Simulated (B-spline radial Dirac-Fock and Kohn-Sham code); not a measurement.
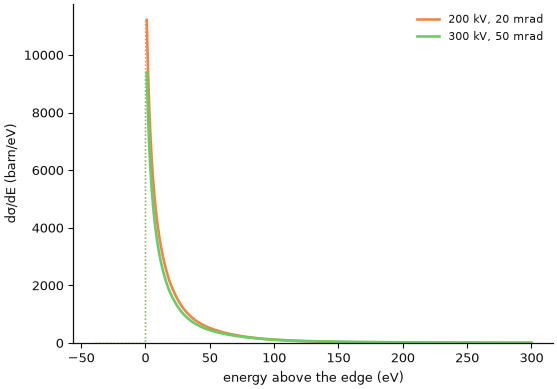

Energy-differential cross section of an inner-shell edge in electron energy loss, for the beam voltage and collection angle in the key. It refers to neutral einsteinium, P2 (6p1/2) edge at 39.5 eV (a computed orbital energy). Method: the first Born approximation on oscillator strengths in a Dirac–Hartree–Slater potential with a Latter tail, continuum alone (no white lines or fine structure) (computed with a B-spline radial atomic code).

Question: What partial cross section goes with a 100 eV window at 200 kV, 20 mrad?

Answer: 142000 barn.

Question: What shape has the edge at 200 kV, 20 mrad?

Answer: A saw-tooth edge that is largest at threshold.
